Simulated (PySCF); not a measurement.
## Run report: CH4O2Si, excited-state calculation

- system: CH4O2Si, SMILES O=CO[SiH3]
- method: TDDFT PBE0/def2-SVPD, vertical, gas phase, core orbitals frozen in the response (PySCF 2.14.0)

The geometry comes from this level: GFN2-xTB.

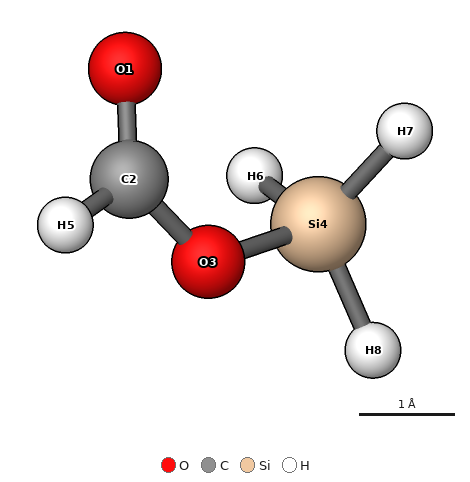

**Figure 1.** The structure (ball-and-stick view, seen at a tilt; atoms are numbered from 1 in the order of the input).

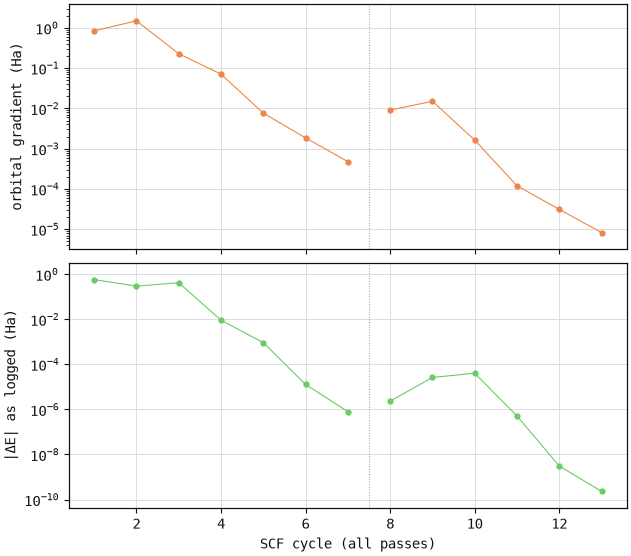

**Figure 2.** Convergence of the self-consistent field: orbital gradient and size of the energy change against the SCF cycle. The dotted line marks the change from a coarse to the final integration grid. The first 7 cycles use a coarse grid, the final grid takes over at cycle 8, and the field converges after 13 cycles in all.

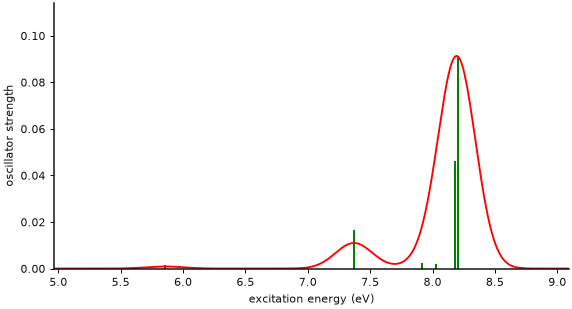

**Figure 3.** Computed excitations as sticks (degenerate states added up, dark ones marked on the axis), with a Gaussian envelope of 0.35 eV full width at half maximum, scaled to the tallest. Of the 6 states the lowest lies at 5.85 eV (f = 0.001); the strongest line is at 8.20 eV, or 151 nm (f = 0.091).

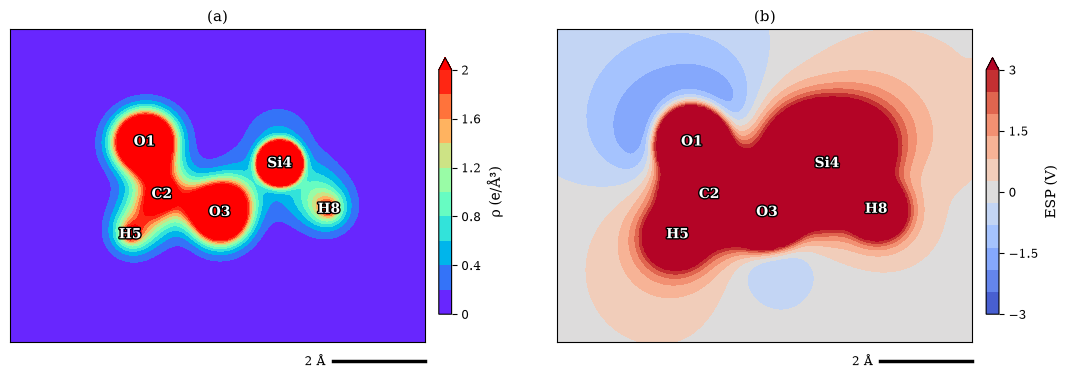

**Figure 4.** (a) electron density; (b) electrostatic potential on the plane of atoms O1, C2 and H5. The section cuts through O, C, Si and H sites. C–O (1.19 Å): ρ is about 3.5 e/Å³ halfway. C–H (1.11 Å): ρ at the midpoint is about 2 e/Å³. C–O (1.31 Å): ρ is about 2.6 e/Å³ halfway. Si–H (1.46 Å): ρ is about 0.82 e/Å³ halfway.

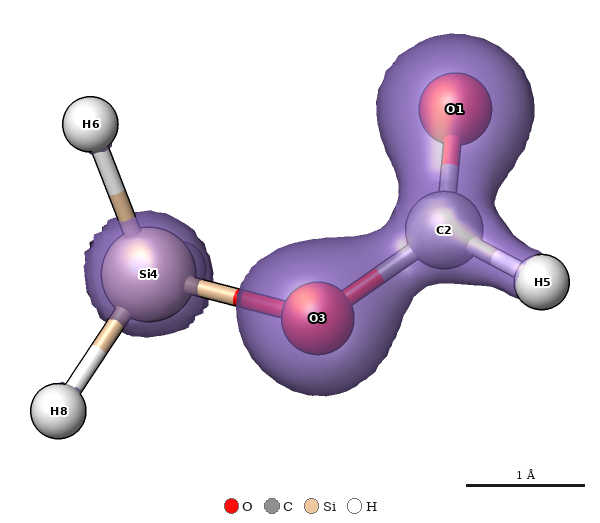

**Figure 5.** Isosurface of the electron density at 1.5 e/Å³ (purple), seen at an oblique angle. At this value the surface falls into five separate pieces. It is pinched off along the Si–O (1.67 Å) contacts. On the grid the lowest density along these lines, outside the cores, is 2.9 e/Å³ (C–O, 1.19 Å), 0.87 e/Å³ (Si–O, 1.67 Å), 1.9 e/Å³ (C–H, 1.11 Å) and 2.2 e/Å³ (C–O, 1.31 Å).

The input and output of the run follow.

### Input file
```
{"job": {"kind": "uv", "xc": "PBE0", "basis": "def2-SVPD", "nstates": 6, "ntriplets": 2}, "charge": 0, "multiplicity": 1}
O      1.551879    -0.945905     0.654963
C      1.467106     0.082411     0.054532
O      0.352316     0.637154    -0.347794
Si    -1.160166    -0.024264    -0.071673
H      2.340637     0.694129    -0.235315
H     -1.225033    -1.328139    -0.720375
H     -1.370682    -0.115842     1.367851
H     -1.947000     1.009869    -0.726753
```

The first line tells a small driver script what to run in PySCF; the rest is the geometry in Å.

Run as:
```bash
OMP_NUM_THREADS=1 python <driver script> task.json out
```

### The program's output
```
coarse grid: 7368 points
cycle   1  E = -479.7221288927  dE =  5.757e-01  |g| = 8.393e-01  |ddm| = 3.351e+00
cycle   2  E = -479.4269919013  dE =  2.951e-01  |g| = 1.498e+00  |ddm| = 2.244e+00
cycle   3  E = -479.8471916743  dE = -4.202e-01  |g| = 2.279e-01  |ddm| = 1.585e+00
cycle   4  E = -479.8562900737  dE = -9.098e-03  |g| = 7.095e-02  |ddm| = 2.222e-01
cycle   5  E = -479.8572121971  dE = -9.221e-04  |g| = 7.627e-03  |ddm| = 6.791e-02
cycle   6  E = -479.8572249678  dE = -1.277e-05  |g| = 1.860e-03  |ddm| = 1.035e-02
cycle   7  E = -479.8572257677  dE = -7.999e-07  |g| = 4.782e-04  |ddm| = 3.504e-03
final grid: 67040 points
cycle   8  E = -479.9295260822  dE = -2.334e-06  |g| = 9.110e-03  |ddm| = 4.793e-02
cycle   9  E = -479.9294999954  dE =  2.609e-05  |g| = 1.501e-02  |ddm| = 2.003e-02
cycle  10  E = -479.9295403814  dE = -4.039e-05  |g| = 1.639e-03  |ddm| = 1.306e-02
cycle  11  E = -479.9295408904  dE = -5.091e-07  |g| = 1.199e-04  |ddm| = 1.286e-03
cycle  12  E = -479.9295408935  dE = -3.056e-09  |g| = 3.122e-05  |ddm| = 1.950e-04
cycle  13  E = -479.9295408937  dE = -2.295e-10  |g| = 8.294e-06  |ddm| = 4.562e-05
converged SCF energy = -479.9295408937

Static polarisability (au): isotropic 44.882, principal 37.582 44.849 52.214

Singlet excitations
state   eV       nm        f      main configurations
  1   5.8549    211.8   0.00135   H->L 0.99
  2   7.3703    168.2   0.01665   H->L+1 0.88, H-1->L 0.10
  3   7.9156    156.6   0.00255   H-1->L+1 0.89
  4   8.0312    154.4   0.00180   H-2->L 0.74, H-4->L 0.15, H-1->L+1 0.09
  5   8.1791    151.6   0.04632   H->L+2 0.46, H-1->L 0.42
  6   8.2029    151.1   0.09130   H->L+2 0.48, H-1->L 0.32

Triplet excitations (Tamm-Dancoff, eV): 5.2611 6.1570
```

### Key numbers

| quantity | value |
| --- | --- |
| outcome | converged |
| total energy | −479.929541 hartree |
| HOMO | −8.56 eV |
| LUMO | −0.30 eV |
| dipole moment | 1.96 D |
| mean polarisability | 44.88 a.u. |
| lowest singlet excitation | 5.85 eV |
| hardware | 1 CPU thread, shared host |
| wall time | 8.7 s |
| peak memory | 0.52 GiB |

Hardware: one thread of Arm Neoverse V1. The machine was shared with other jobs.
